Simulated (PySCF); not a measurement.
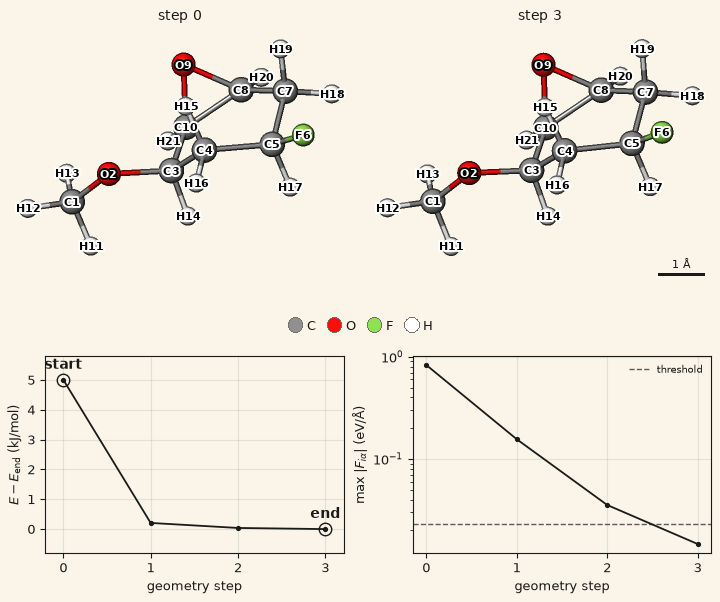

First and last geometry of a relaxation of C7H11FO2, with the history of the run. A ball-and-stick model, seen from a free direction.

The start comes from GFN2-xTB.

Computed with PySCF, PBE0-D3(BJ)/def2-SVP geometry optimisation, gas phase. 

Q: What do the curves and the structures tell?

A: It converged. The largest move after the best rigid fit is that of F6, 0.066 Å. Largest moves by element: F 0.066 Å, O 0.052 Å, H 0.050 Å, C 0.026 Å. Among the contacts that change: C8–O9 1.399 → 1.413 Å, C1–O2 1.406 → 1.395 Å, C1–H13 1.095 → 1.106 Å, C1–H11 1.097 → 1.108 Å. Bond angles that change, for instance: C3–C10–O9 118.5° → 116.2°. The energy falls by 5.00 kJ/mol in 3 geometry steps. The largest force component goes from 0.83 to 0.015 eV/Å.

```csv
step,"E − E(0), kJ/mol","largest force component, eV/Å"
0,0.00,0.8312
1,-4.80,0.1560
2,-4.97,0.0354
3,-5.00,0.0147
```

Run time: the PBE0-D3(BJ)/def2-SVP geometry optimisation behind this (21 atoms in its input) took 2.3 min on one thread (processor not recorded).
